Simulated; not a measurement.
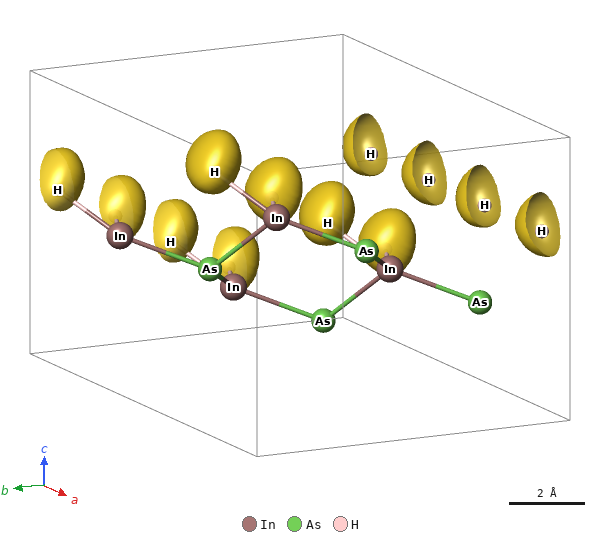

InAsH2 (slab). Isosurface of the electron localisation function at 0.9 (yellow), seen at an oblique angle. Only the valence region is drawn (cores and ρ < 0.01 e/Å³ removed). Sticks mark near contacts.

A point of a scan over the structure, not its minimum; not relaxed (largest force 1.1 eV/Å); PAW files of the earlier set (soft_1).

Method: DFT PBE+D3(BJ), scalar-relativistic, plane waves, PAW.

In a PAW calculation such maps are meaningful between the atoms, not at the nuclei.

**Describe the localisation domains.**

The surface consists of two regions around hydrogen nuclei, counted in one cell of 4 atoms. Counts are for one cell; the picture repeats the cell along the surface. Along the contacts the grid gives the following. In–H (2.18 Å): the ELF climbs to about 1 towards the hydrogen. In–As (2.59 Å): the ELF is about 0.55 at the midpoint.

Cost: the PBE+D3(BJ) single point behind this (4 atoms in its input) took 12 s of wall time on one thread of Arm Neoverse V2, with a peak memory of 0.43 GiB. The host was shared with other jobs. The program was a development build.
